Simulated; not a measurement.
# HfSn3O8: the cell at several levels of theory, part 3 of 3

The system is HfSn3O8, rutile host, a generated structure that needn't be the ground state.

Plane waves. Earlier steps stand in the parts before.

**4. PBEsol: cell and atoms**

Start: the result of step 2.

Contents of input.yaml:

```yaml
crystal:
  lattice:
    - [3.4186405226, -3.4301029319, 0.0]
    - [3.4186405226, 3.4301029319, 0.0]
    - [0.0, 0.0, 6.4842718996]
  atoms:
    - { symbol: Sn, position: [0.5, 0.5, 0.2494892043] }
    - { symbol: Sn, position: [0.0, 0.0, 0.0] }
    - { symbol: O, position: [0.1944173354, 0.1944173354, 0.2500784546] }
    - { symbol: O, position: [0.8055826646, 0.8055826646, 0.2500784546] }
    - { symbol: O, position: [0.694695914, 0.305304086, 0.0] }
    - { symbol: O, position: [0.305304086, 0.694695914, 0.0] }
    - { symbol: Sn, position: [0.5, 0.5, 0.7505107957] }
    - { symbol: Hf, position: [0.0, 0.0, 0.5] }
    - { symbol: O, position: [0.1944173354, 0.1944173354, 0.7499215454] }
    - { symbol: O, position: [0.8055826646, 0.8055826646, 0.7499215454] }
    - { symbol: O, position: [0.6934201272, 0.3065798728, 0.5] }
    - { symbol: O, position: [0.3065798728, 0.6934201272, 0.5] }
kpoints:
  mp_grid: { grid: [6, 6, 4] }
hamiltonian:
  xc: pbesol
scf:
  occupations: { method: fermi_dirac, width: 0.02 }
relax:
  f_tol: 0.005
  cell: {}
```

Log:

```text
Engine: dft, x86_64-unknown-linux-gnu
Pseudopotentials: kind: paw
Pseudopotential: Sn, paw, valence charge 14, recommended cutoff 420 eV (normal), Sn.paw
Pseudopotential: O, paw, valence charge 6, recommended cutoff 420 eV (normal), O.paw
Pseudopotential: Hf, paw, valence charge 26, recommended cutoff 420 eV (normal), Hf.paw
Functional definition: PBEsol
  exchange = pbesol_x
  correlation = pbesol_c
Crystal: 12 atoms, lattice volume = 152.073 Å³
Basis set: ecut = 420 eV, 2969 PW (Γ), exchange–correlation on 72×72×90 points (8 copies of the dense FFT grid, shifted against one another)
Bands: 70, of which v1, the nominal top of the filled ones, is band 58 counted from 1 (57 counted from 0)
Symmetry: 8 space group operations
Space group: Cmmm (ITA 65), of the structure as read, at distance tolerance 5.3e-5 Å
k-points: 39 of 144
Non-local potential: Sn, projectors of the file, l = 0: 2, l = 1: 2, l = 2: 2, l = 3: 2
Non-local potential: O, projectors of the file, l = 0: 2, l = 1: 2, l = 2: 1
Non-local potential: Hf, projectors of the file, l = 0: 3, l = 1: 2, l = 2: 2, l = 3: 3
PAW form: soft (Blöchl's): semilocal exchange-correlation on the pseudo side does not see the compensation charge
PAW frozen core: Sn, regenerated for the run's functional, and the local potential with it (the file was generated under x = pbe(κ = 0.804, μ = 0.2195149727645171), c = pbe(β = 0.06672455060314922))
PAW frozen core: O, regenerated for the run's functional, and the local potential with it (the file was generated under x = pbe(κ = 0.804, μ = 0.2195149727645171), c = pbe(β = 0.06672455060314922))
PAW frozen core: Hf, regenerated for the run's functional, and the local potential with it (the file was generated under x = pbe(κ = 0.804, μ = 0.2195149727645171), c = pbe(β = 0.06672455060314922))
PAW one-centre angular grid: Sn, 590 points (default); XC on 64 Gauss nodes
PAW one-centre angular grid: O, 110 points (default); XC on 64 Gauss nodes
PAW one-centre angular grid: Hf, 590 points (default); XC on 64 Gauss nodes
Initial density: superposition of atomic densities (neutral atoms: chi_scale 0, normalization atom), corrected by the library's trained network
Initial wavefunctions: pseudopotential atomic-orbital guess
Functional: x = pbesol(κ = 0.804, μ = 0.12345679012345678), c = pbesol(β = 0.046)
SCF iter   1: F=—  HF=-37939.506130 eV  |F-HF|=—  |Δ(HF+E_count)|=         —  Δρ=1.59e-2  dr2=3.07e-1  ethr=1.77e-3  ⟨swp⟩=6.2  Hψ=10695  notcnv=0  defer=19
preconditioner: auto → Resta (q_TF=auto, 2.608 Å⁻¹)  ε∞=4.1  [insulator: Δε(μ)=1.424 eV  Ē_g=18.297 eV  σ=0.020 eV  W_gap=1.00  n_scr=40 (ndim 8)  ℏωp=32.2 eV  f_vac=0.052  D(μ)=0.00/eV (n_scr^D=0)  ε∞_Penn≈4.1]
SCF iter   2: F=—  HF=-37939.426234 eV  |F-HF|=—  |Δ(HF+E_count)|=   7.99e-2  Δρ=2.63e-3  dr2=5.72e-3  ethr=2.65e-4  ⟨swp⟩=2.1  Hψ=4457  notcnv=0  defer=210
SCF iter   3: F=—  HF=-37939.425761 eV  |F-HF|=—  |Δ(HF+E_count)|=   4.73e-4  Δρ=1.22e-3  dr2=1.57e-3  ethr=4.93e-6  ⟨swp⟩=2.0  Hψ=4767  notcnv=0  defer=210
SCF iter   4: F=—  HF=-37939.426148 eV  |F-HF|=—  |Δ(HF+E_count)|=   3.88e-4  Δρ=4.15e-4  dr2=2.55e-4  ethr=1.35e-6  ⟨swp⟩=2.0  Hψ=3846  notcnv=0  defer=210
SCF iter   5: F=—  HF=-37939.425649 eV  |F-HF|=—  |Δ(HF+E_count)|=   4.99e-4  Δρ=1.52e-4  dr2=3.52e-5  ethr=2.19e-7  ⟨swp⟩=2.0  Hψ=4588  notcnv=0  defer=210
SCF iter   6: F=—  HF=-37939.426410 eV  |F-HF|=—  |Δ(HF+E_count)|=   7.60e-4  Δρ=4.74e-5  dr2=3.58e-6  ethr=3.03e-8  ⟨swp⟩=2.0  Hψ=3721  notcnv=0  defer=210
SCF iter   7: F=—  HF=-37939.426413 eV  |F-HF|=—  |Δ(HF+E_count)|=   3.51e-6  Δρ=3.98e-5  dr2=2.12e-6  ethr=3.08e-9  ⟨swp⟩=2.0  Hψ=4034  notcnv=0  defer=210
SCF iter   8: F=-37939.426413 eV  HF=-37939.426413 eV  |F-HF|=1.51e-8  |Δ(HF+E_count)|=   3.32e-7  Δρ=7.24e-6  dr2=8.93e-8  ethr=8.62e-11  ⟨swp⟩=4.0  Hψ=11861  notcnv=0
SCF 1 converged in 8 iterations: F = -37939.426413 eV  dr2 = 8.93e-8
relax step   1: F+E_penalty+E_count = -37939.42641271 eV  Δ(F+E_penalty+E_count) = +0.000e0 eV  max|allowed force component| = 7.371e-2 eV/Å  Δτ_max = 0.0000 Å  P = -5.885 GPa  Ω = 152.073 Å³  (8 SCF iters, dr2 threshold 1.00e-7 eV, accepted)
Crystal: 12 atoms, lattice volume = 147.181 Å³
Basis set: ecut = 420 eV, 2857 PW (Γ), exchange–correlation on 72×72×90 points (8 copies of the dense FFT grid, shifted against one another)
Initial density: handed on by an earlier stage of this run
Initial wavefunctions: those handed on with the density
iter 1 solved again at ethr=5.19e-5 eV; its pass at ethr=3.10e-3 eV (dr2=6.02e-2 eV) is discarded
SCF iter   1: F=—  HF=-37939.552686 eV  |F-HF|=—  |Δ(HF+E_count)|=         —  Δρ=5.45e-3  dr2=6.04e-2  ethr=5.19e-5  ⟨swp⟩=4.3  Hψ=11785  notcnv=0  defer=4
preconditioner: auto → Resta (q_TF=auto, 2.622 Å⁻¹)  ε∞=4.1  [insulator: Δε(μ)=1.895 eV  Ē_g=18.597 eV  σ=0.020 eV  W_gap=1.00  n_scr=36 (ndim 8)  ℏωp=32.7 eV  f_vac=0.035  D(μ)=0.00/eV (n_scr^D=0)  ε∞_Penn≈4.1]
SCF iter   2: F=—  HF=-37939.536653 eV  |F-HF|=—  |Δ(HF+E_count)|=   1.60e-2  Δρ=1.90e-3  dr2=9.92e-3  ethr=5.19e-5  ⟨swp⟩=5.2  Hψ=4505  notcnv=0  defer=2
SCF iter   3: F=—  HF=-37939.534008 eV  |F-HF|=—  |Δ(HF+E_count)|=   2.65e-3  Δρ=7.60e-4  dr2=1.32e-3  ethr=8.55e-6  ⟨swp⟩=4.6  Hψ=4740  notcnv=0
SCF iter   4: F=—  HF=-37939.533626 eV  |F-HF|=—  |Δ(HF+E_count)|=   3.82e-4  Δρ=3.33e-4  dr2=1.87e-4  ethr=1.14e-6  ⟨swp⟩=2.1  Hψ=5007  notcnv=0
SCF iter   5: F=—  HF=-37939.534157 eV  |F-HF|=—  |Δ(HF+E_count)|=   5.31e-4  Δρ=2.21e-4  dr2=6.68e-5  ethr=1.61e-7  ⟨swp⟩=2.1  Hψ=4238  notcnv=0
SCF iter   6: F=—  HF=-37939.534140 eV  |F-HF|=—  |Δ(HF+E_count)|=   1.71e-5  Δρ=4.02e-5  dr2=1.92e-6  ethr=5.76e-8  ⟨swp⟩=2.0  Hψ=4995  notcnv=0
SCF iter   7: F=-37939.534141 eV  HF=-37939.534142 eV  |F-HF|=1.51e-7  |Δ(HF+E_count)|=   1.48e-6  Δρ=2.54e-5  dr2=8.41e-7  ethr=1.03e-9  ⟨swp⟩=5.0  Hψ=10246  notcnv=0
SCF 2 converged in 7 iterations: F = -37939.534141 eV  dr2 = 8.41e-7
relax step   2: F+E_penalty+E_count = -37939.53414145 eV  Δ(F+E_penalty+E_count) = -1.077e-1 eV  max|allowed force component| = 1.041e-1 eV/Å  Δτ_max = 0.0017 Å  P = +0.644 GPa  Ω = 147.181 Å³  energy of the carried Pulay correction = +2.568e-2 eV  (7 SCF iters, dr2 threshold 1.20e-6 eV, accepted)
Crystal: 12 atoms, lattice volume = 147.587 Å³
Basis set: ecut = 420 eV, 2865 PW (Γ), exchange–correlation on 72×72×90 points (8 copies of the dense FFT grid, shifted against one another)
iter 1 solved again at ethr=9.98e-7 eV; its pass at ethr=3.10e-3 eV (dr2=1.16e-3 eV) is discarded
SCF iter   1: F=—  HF=-37939.534241 eV  |F-HF|=—  |Δ(HF+E_count)|=         —  Δρ=6.97e-4  dr2=1.12e-3  ethr=9.98e-7  ⟨swp⟩=4.8  Hψ=10716  notcnv=0  defer=4
preconditioner: auto → Resta (q_TF=auto, 2.621 Å⁻¹)  ε∞=4.1  [insulator: Δε(μ)=1.839 eV  Ē_g=18.555 eV  σ=0.020 eV  W_gap=1.00  n_scr=36 (ndim 8)  ℏωp=32.6 eV  f_vac=0.041  D(μ)=0.00/eV (n_scr^D=0)  ε∞_Penn≈4.1]
SCF iter   2: F=—  HF=-37939.533979 eV  |F-HF|=—  |Δ(HF+E_count)|=   2.62e-4  Δρ=3.24e-4  dr2=2.15e-4  ethr=9.68e-7  ⟨swp⟩=2.6  Hψ=4591  notcnv=0  defer=3
SCF iter   3: F=—  HF=-37939.533921 eV  |F-HF|=—  |Δ(HF+E_count)|=   5.82e-5  Δρ=1.18e-4  dr2=2.17e-5  ethr=1.85e-7  ⟨swp⟩=2.2  Hψ=3977  notcnv=0
SCF iter   4: F=—  HF=-37939.533910 eV  |F-HF|=—  |Δ(HF+E_count)|=   1.17e-5  Δρ=4.32e-5  dr2=3.25e-6  ethr=1.87e-8  ⟨swp⟩=2.1  Hψ=4992  notcnv=0
SCF iter   5: F=-37939.533909 eV  HF=-37939.533910 eV  |F-HF|=7.63e-7  |Δ(HF+E_count)|=   6.32e-7  Δρ=2.65e-5  dr2=7.90e-7  ethr=1.03e-9  ⟨swp⟩=5.0  Hψ=9733  notcnv=0
SCF 3 converged in 5 iterations: F = -37939.533909 eV  dr2 = 7.90e-7
relax step   3: F+E_penalty+E_count = -37939.53390942 eV  Δ(F+E_penalty+E_count) = +2.320e-4 eV  max|allowed force component| = 1.358e-2 eV/Å  Δτ_max = 0.0045 Å  P = -0.014 GPa  Ω = 147.587 Å³  energy of the carried Pulay correction = +2.352e-2 eV  (5 SCF iters, dr2 threshold 1.20e-6 eV, accepted)
[... 8 lines left out ...]
relax step   4: F+E_penalty+E_count = -37939.53408000 eV  Δ(F+E_penalty+E_count) = -1.706e-4 eV  max|allowed force component| = 1.286e-2 eV/Å  Δτ_max = 0.0006 Å  P = -0.024 GPa  Ω = 147.574 Å³  energy of the carried Pulay correction = +2.359e-2 eV  (4 SCF iters, dr2 threshold 7.15e-8 eV, accepted)
[... 9 lines left out ...]
relax step   5: F+E_penalty+E_count = -37939.53424196 eV  Δ(F+E_penalty+E_count) = -1.620e-4 eV  max|allowed force component| = 4.655e-4 eV/Å  Δτ_max = 0.0005 Å  P = +0.000 GPa  Ω = 147.547 Å³  energy of the carried Pulay correction = +2.373e-2 eV  (5 SCF iters, dr2 threshold 1.03e-8 eV, accepted)
[... 11 lines left out ...]
relax step   6: F+E_penalty+E_count = -37939.51395721 eV  Δ(F+E_penalty+E_count) = +2.028e-2 eV  max|allowed force component| = 9.345e-4 eV/Å  Δτ_max = 0.0000 Å  P = -0.226 GPa  Ω = 147.547 Å³  stress off target by 2.35e-1 GPa  SCF on the basis re-selected at this cell (its energy is not comparable with the rows above)  (7 SCF iters)
[... 11 lines left out ...]
relax step   7: F+E_penalty+E_count = -37939.51495664 eV  Δ(F+E_penalty+E_count) = -9.994e-4 eV  max|allowed force component| = 4.449e-4 eV/Å  Δτ_max = 0.0002 Å  P = -0.003 GPa  Ω = 147.381 Å³  energy of the carried Pulay correction = +8.785e-4 eV  (5 SCF iters, dr2 threshold 1.38e-7 eV, accepted)
iter 1 solved again at ethr=6.38e-8 eV; its pass at ethr=3.10e-3 eV (dr2=7.40e-5 eV) is discarded
SCF iter   1: F=—  HF=-37939.513437 eV  |F-HF|=—  |Δ(HF+E_count)|=         —  Δρ=1.55e-5  dr2=1.67e-7  ethr=6.38e-8  ⟨swp⟩=4.1  Hψ=19405  notcnv=0
preconditioner: auto → Resta (q_TF=auto, 2.622 Å⁻¹)  ε∞=4.1  [insulator: Δε(μ)=1.852 eV  Ē_g=18.564 eV  σ=0.020 eV  W_gap=1.00  n_scr=36 (ndim 8)  ℏωp=32.7 eV  f_vac=0.040  D(μ)=0.00/eV (n_scr^D=0)  ε∞_Penn≈4.1]
SCF iter   2: F=—  HF=-37939.514122 eV  |F-HF|=—  |Δ(HF+E_count)|=   6.85e-4  Δρ=6.09e-6  dr2=2.43e-8  ethr=1.44e-10  ⟨swp⟩=2.5  Hψ=5110  notcnv=0
SCF iter   3: F=—  HF=-37939.514122 eV  |F-HF|=—  |Δ(HF+E_count)|=   4.56e-9  Δρ=3.37e-6  dr2=6.00e-9  ethr=2.09e-11  ⟨swp⟩=2.0  Hψ=3627  notcnv=0
SCF iter   4: F=—  HF=-37939.514122 eV  |F-HF|=—  |Δ(HF+E_count)|=   5.54e-9  Δρ=1.18e-6  dr2=1.60e-9  ethr=5.17e-12  ⟨swp⟩=2.0  Hψ=3813  notcnv=0
SCF iter   5: F=—  HF=-37939.514122 eV  |F-HF|=—  |Δ(HF+E_count)|=  8.00e-11  Δρ=3.11e-7  dr2=1.68e-10  ethr=1.38e-12  ⟨swp⟩=2.0  Hψ=4080  notcnv=0
SCF iter   6: F=-37939.514122 eV  HF=-37939.514122 eV  |F-HF|=3.64e-11  |Δ(HF+E_count)|=  8.73e-11  Δρ=1.89e-7  dr2=4.60e-11  ethr=1.00e-12  ⟨swp⟩=5.4  Hψ=9672  notcnv=0
SCF 8 converged in 6 iterations: F = -37939.514122 eV  dr2 = 4.60e-11
relax step   8: F+E_penalty+E_count = -37939.51412248 eV  Δ(F+E_penalty+E_count) = +8.342e-4 eV  max|allowed force component| = 5.168e-4 eV/Å  Δτ_max = 0.0000 Å  P = -0.008 GPa  Ω = 147.381 Å³  stress off target by 1.06e-2 GPa  SCF on the basis re-selected at this cell (its energy is not comparable with the rows above)  (6 SCF iters)
basis re-selected at this cell: Δ(F+E_penalty+E_count) = +8.342e-4 eV, ΔP = -0.005 GPa vs the last step (what re-selecting the basis moved, of the pressure what is left beyond the Pulay correction that the steps carried, after the strain that the cell walked since its last selection, with what the two solves' SCF thresholds leave and, on support functions, any second-order correction that the steps lacked; it is no measure of the basis error at this ecutwfc). This SCF's stress stands 1.06e-2 GPa from its target on what of the cell is left free (relax.cell.stress_tol is 5.00e-2 GPa) and its largest allowed force component is 5.17e-4 eV/Å (relax.f_tol is 5.00e-3 eV/Å): within both
SCF converged after 6 iterations
Free energy (F): -37939.514122 eV
Harris-Foulkes:  -37939.514122 eV  (|F-HF|=3.64e-11)
Internal energy: -37939.514122 eV  (E = F + TS)
E sigma→0 (E₀):  -37939.514122 eV
Fermi energy:    10.825252 eV
--- Per-component energies (eV) ---
  E_band       = -298.920083
  E_kinetic    = 2389.297694
  E_local      = -11468.815342  (includes V_loc(G=0)·N_el)
  E_nonlocal   = -931.719355
  E_hartree    = 5495.166397
  E_xc         = -2008.092020
  E_vxc        = -1294.391884  (∫ρ·V_xc dr)
  E_paw        = -20256.986770  (= ΣΔE_a)
  E_vpaw       = 16.356425  (= ΣTr[D̂ρ^β])
  E_aug_tail   = 0.019872  (compensation charges beyond the density's cutoff)
  E_ewald      = -11160.772512
  E_core_change = 2.387914  (= ΣΔE_core)
  E_smearing   = -0.000000  (= −TS)
  E_closure    = 0.000000  (closes the sum)
  Σ components = -37939.514122   (vs F -37939.514122, Δ=0.00e0)
--- Forces (eV/Å), atoms counted from 1 ---
  atom   1  Sn    -0.00000000     0.00000000    -0.00013267
  atom   2  Sn     0.00000000    -0.00000000     0.00000000
  atom   3  O      0.00010229     0.00000000     0.00000343
  atom   4  O     -0.00010229    -0.00000000     0.00000343
  atom   5  O      0.00000000     0.00051683     0.00000000
  atom   6  O      0.00000000    -0.00051683     0.00000000
  atom   7  Sn     0.00000000     0.00000000     0.00013267
  atom   8  Hf    -0.00000000     0.00000000     0.00000000
  atom   9  O      0.00010229    -0.00000000    -0.00000343
  atom  10  O     -0.00010229     0.00000000    -0.00000343
  atom  11  O      0.00000000     0.00005888     0.00000000
  atom  12  O      0.00000000    -0.00005888     0.00000000
  max |Σ_I F_I| component: 5.42e-19 eV/Å
--- Stress (GPa, compression-positive) ---
       -0.010639      -0.000000       0.000000
        0.000000      -0.007183       0.000000
        0.000000       0.000000      -0.005904
  P = ⅓ Tr σ = -0.0079 GPa (-0.079 kbar)
--- Band table (eV; the first three rows and the last of 39) ---
  k-point 0: bands = ["-50.4576", "-19.3913", "-19.3101", "-19.2353", "-10.9409", "-10.8000", "-10.5640", "-10.3695", "-10.3397", "-10.0942", "-10.0935", "-10.0702", "-9.9923", "-9.9845", "-9.9669", "-9.9263", "-9.9247", "-9.8751", "-9.8711", "-8.6513", "-7.3432", "-6.8266", "-6.7039", "-6.5959", "-6.2944", "-5.6155", "-5.3731", "-0.3215", "-0.3198", "-0.2989", "-0.2809", "-0.2778", "-0.2717", "-0.2504", "1.8190", "2.9184", "4.5085", "5.5122", "5.5295", "5.8287", "6.0899", "6.2489", "6.3072", "6.3711", "6.9991", "7.0306", "7.2079", "7.9671", "8.0826", "8.0876", "8.2711", "8.5158", "8.6033", "8.6560", "8.7940", "9.2147", "9.2466", "9.8992", "11.7510", "13.7046", "15.7944", "15.9133", "15.9269", "16.0202", "16.8693", "17.3762", "18.3625", "19.4232", "19.7233", "19.8906"]
  k-point 1: bands = ["-50.4576", "-19.3933", "-19.3103", "-19.2353", "-10.8899", "-10.7155", "-10.5499", "-10.4631", "-10.2536", "-10.2199", "-10.0796", "-10.0598", "-9.9913", "-9.9897", "-9.9531", "-9.9311", "-9.9210", "-9.9204", "-9.8853", "-8.5350", "-7.6689", "-6.8973", "-6.6235", "-6.4743", "-6.1046", "-5.5513", "-5.5445", "-0.3260", "-0.3189", "-0.2988", "-0.2809", "-0.2751", "-0.2691", "-0.2512", "1.8106", "2.9173", "4.7476", "5.5017", "5.8696", "5.9089", "6.0098", "6.1564", "6.3021", "6.4601", "6.4902", "7.0649", "7.5576", "7.5871", "7.7791", "7.9758", "8.0355", "8.2277", "8.7128", "8.8482", "8.9667", "9.1476", "9.2998", "9.7753", "12.4931", "13.9556", "15.5225", "15.8784", "15.9215", "16.6545", "16.7064", "17.2190", "18.3242", "19.3035", "19.7607", "19.7911"]
  k-point 2: bands = ["-50.4576", "-19.3953", "-19.3105", "-19.2353", "-10.8209", "-10.5426", "-10.5354", "-10.5070", "-10.4703", "-10.1933", "-10.0527", "-10.0172", "-10.0169", "-9.9913", "-9.9901", "-9.9338", "-9.9208", "-9.9193", "-9.9181", "-8.2383", "-8.1207", "-7.0257", "-6.4071", "-6.3112", "-5.9800", "-5.8410", "-5.4736", "-0.3305", "-0.3180", "-0.2987", "-0.2809", "-0.2725", "-0.2663", "-0.2520", "1.8083", "2.9130", "5.0920", "5.4493", "5.6953", "5.9546", "6.2841", "6.3744", "6.5939", "6.6136", "6.6513", "6.6575", "6.9595", "7.0798", "7.2393", "7.9585", "8.0752", "8.2950", "8.8227", "8.9089", "9.1668", "9.3075", "9.3939", "9.4277", "13.4728", "14.0156", "15.0456", "15.8549", "15.9161", "16.5433", "17.0648", "18.1596", "18.2789", "18.3353", "19.1078", "19.7216"]
  k-point 38: bands = ["-50.4576", "-19.3939", "-19.3148", "-19.2412", "-10.6332", "-10.5666", "-10.5564", "-10.5433", "-10.5166", "-10.4757", "-10.0494", "-10.0214", "-10.0075", "-9.9928", "-9.9693", "-9.9272", "-9.9271", "-9.9224", "-9.9190", "-7.7549", "-7.1270", "-7.0374", "-6.5866", "-6.5858", "-6.4108", "-6.0679", "-5.9123", "-0.3311", "-0.3157", "-0.3010", "-0.2796", "-0.2740", "-0.2646", "-0.2590", "2.5654", "3.0576", "3.5902", "4.9971", "5.2271", "5.5955", "6.1285", "6.4019", "6.4702", "6.5991", "6.6477", "7.3012", "7.3783", "7.8514", "8.3004", "8.3782", "8.3920", "8.4197", "9.0119", "9.0292", "9.0410", "9.0778", "9.1439", "9.2006", "14.0129", "14.6483", "15.1965", "15.3145", "15.4019", "15.7212", "17.6251", "18.5139", "18.5214", "19.0672", "19.0991", "20.1160"]
--- Relaxed structure (6 steps of the walk, 6 accepted, 2 SCFs on fresh bases) ---
  F+E_penalty+E_count = -37939.51412248 eV   max|allowed force component| = 5.168e-4 eV/Å   (the final SCF, on the basis selected at the relaxed cell)
  cell:  # Å, volume = 147.3807 Å³
    - [3.3799285674531006, -3.391313752606904, 1.1949541260195045e-33]
    - [3.3799285674531006, 3.391313752606904, 1.2104247222187887e-33]
    - [2.3396802984715497e-33, 1.4622819518350475e-35, 6.428875003196186]
  atoms:
    - { symbol: Sn, position: [0.5, 0.5, 0.2494527001174407] }
    - { symbol: Sn, position: [9.210297868133804e-21, -1.4496035309270524e-20, 2.4384051018981763e-21] }
    - { symbol: O, position: [0.19476880255362747, 0.19476880255362747, 0.24981300811587429] }
    - { symbol: O, position: [0.8052311974463726, 0.8052311974463726, 0.24981300811587429] }
    - { symbol: O, position: [0.6950254905881711, 0.3049745094118287, 2.438405101898638e-21] }
    - { symbol: O, position: [0.3049745094118287, 0.6950254905881711, 2.438405101898621e-21] }
    - { symbol: Sn, position: [0.5, 0.5, 0.7505472998825591] }
    - { symbol: Hf, position: [9.210297868133922e-21, -1.4496035309270407e-20, 0.5] }
    - { symbol: O, position: [0.19476880255362747, 0.19476880255362747, 0.7501869918841257] }
    - { symbol: O, position: [0.8052311974463726, 0.8052311974463726, 0.7501869918841257] }
    - { symbol: O, position: [0.6934186456772378, 0.30658135432276223, 0.5] }
    - { symbol: O, position: [0.30658135432276223, 0.6934186456772378, 0.5] }
```

It took 24 s on 1 × NVIDIA H100 80GB HBM3 with 2 threads of AMD EPYC 7R13 (Zen 3), shared host; peak host memory 1.1 GiB.

Ionic steps:

| step | energy change (meV/atom) | largest force (eV/Å) | pressure (GPa) | volume (Å³/atom) |
| --- | --- | --- | --- | --- |
| 1 | 0.0 | 0.0737 | -5.89 | 12.673 |
| 2 | -9.0 | 0.1041 | 0.64 | 12.265 |
| 3 | -9.0 | 0.0136 | -0.01 | 12.299 |
| 4 | -9.0 | 0.0129 | -0.02 | 12.298 |
| 5 | -9.0 | 0.0005 | 0.00 | 12.296 |
| 6 | -7.3 | 0.0009 | -0.23 | 12.296 |
| 7 | -7.4 | 0.0004 | 0.00 | 12.282 |
| 8 | -7.3 | 0.0005 | -0.01 | 12.282 |

Steps 6, 8 solve the same cell on a plane-wave basis chosen anew, so the energy can jump there without a move.

The table lists every geometry solved, with passes on a fresh basis, whose energies don't compare exactly with the rows above.

|  | before | after | change |
| --- | --- | --- | --- |
| a (Å) | 6.837 | 6.760 | -1.13 % |
| b (Å) | 6.860 | 6.783 | -1.13 % |
| c (Å) | 6.484 | 6.429 | -0.85 % |
| volume (Å³/atom) | 12.673 | 12.282 | -3.09 % |
| shortest distance (Å) | 2.089 | 2.063 | -1.25 % |
| space group | Cmmm | Cmmm | same |

**5. The cells side by side**

The summary covers parts 1 to 3.

| level | a (Å) | b (Å) | c (Å) | volume (Å³/atom) | space group | SCF geometries |
| --- | --- | --- | --- | --- | --- | --- |
| PBE | 6.837 | 6.860 | 6.484 | 12.673 | Cmmm | 8 |
| r2SCAN | 6.752 | 6.775 | 6.416 | 12.230 | Cmmm | 6 |
| PBEsol | 6.760 | 6.783 | 6.429 | 12.282 | Cmmm | 8 |

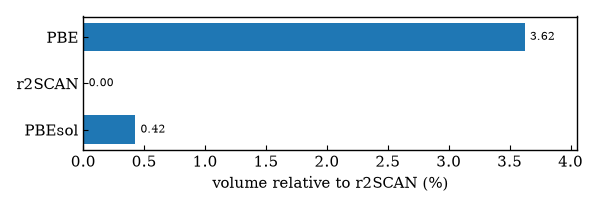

Relaxed volume of each level against r2SCAN.

From the start to the first minimum the volume moved by -2.9 %. The volume runs from r2SCAN (least) to PBE (most), a spread of 3.6 %, or 1.2 % in length if all axes shared it alike.
